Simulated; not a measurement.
Geometry relaxation, with input and output: GaAsN

GaAsN (slab, 3 atoms in the cell), set up with DFT PBE+D3(BJ), scalar-relativistic, plane waves, PAW, PAW set soft_1.

The input holds or restrains some coordinates. Forces given for the steps count only the free coordinates.

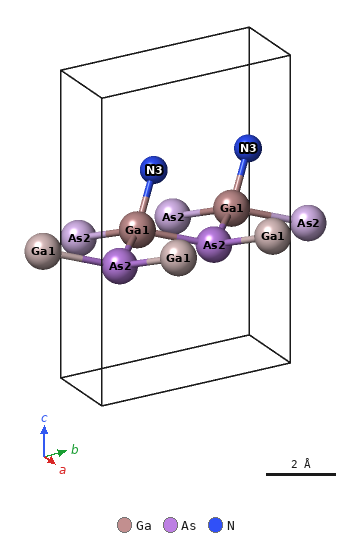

Figure 1. The input geometry (ball-and-stick view of the 1 × 2 repeat of the cell, with the vacuum cut short, seen slightly off an axis; neighbours outside the cell are drawn fainter; atoms are numbered from 1 in the order of the input). An atom can appear more than once, as a periodic image. Near neighbours in the periodic cell (some may lie outside the picture): Ga has 3 As at 2.40 Å and 1 N at 1.94 Å; As has 3 Ga at 2.40 Å; N has 1 Ga at 1.94 Å.

The input:
```yaml
crystal:
  lattice:
    - [4.0241507487, 0.0, 0.0]
    - [-2.0120753743, 3.485016777, 0.0]
    - [0.0, 0.0, 16.0876032423]
  atoms:
    - { symbol: Ga, position: [0.3333333333, 0.6666666667, 0.2851638727] }
    - { symbol: As, position: [0.6666666667, 0.3333333333, 0.248638653] }
    - { symbol: "N", position: [1.2222222222, 0.8888888889, 0.3808897541], spin: 3.0 }
basis:
  ecutwfc: 420
kpoints:
  mp_grid: { grid: [9, 9, 1] }
hamiltonian:
  xc: pbe
  pseudopotentials: { kind: paw, paw: { folder: soft_1 } }
  dispersion: d3bj
scf:
  occupations: { method: gaussian, width: 0.05 }
output:
  forces: true
  eigenvalues: true
  populations: true
magnetization:
  spin_polarized: true
relax:
  adjacent_minimum: "off"
  f_tol: 0.025
  max_steps: 30
  constraints: [{ sites: [] }, { sites: [2], fix: xy }]
efield:
  axis: 3
  dipole_correction: true
  ramp_width: 0.04
```

Launched with:
```bash
dft run input.yaml --threads 1 --pin off --max-ram 3072MiB --backend cpu --events-out ev --progress --plain --runs-dir out
```

What the program printed:
```
Error: invalid value for `relax.constraints`: `sites: []` names no atom of the resolved cell
```

What the run reported:

```json
{"quantity": "outcome", "value": "refused by the program"}
{"quantity": "hardware", "value": "1 thread of Arm Neoverse V2, 24 GiB of memory available, shared host"}
```

What went wrong:

The program refused the input: “invalid value for `relax.constraints`: `sites: []` names no atom of the resolved cell”

The PBE+D3(BJ) relaxation behind this (3 atoms in its input) lasted 0.07 s of wall time on one thread of Arm Neoverse V2. The machine was shared, and the program was a development build.
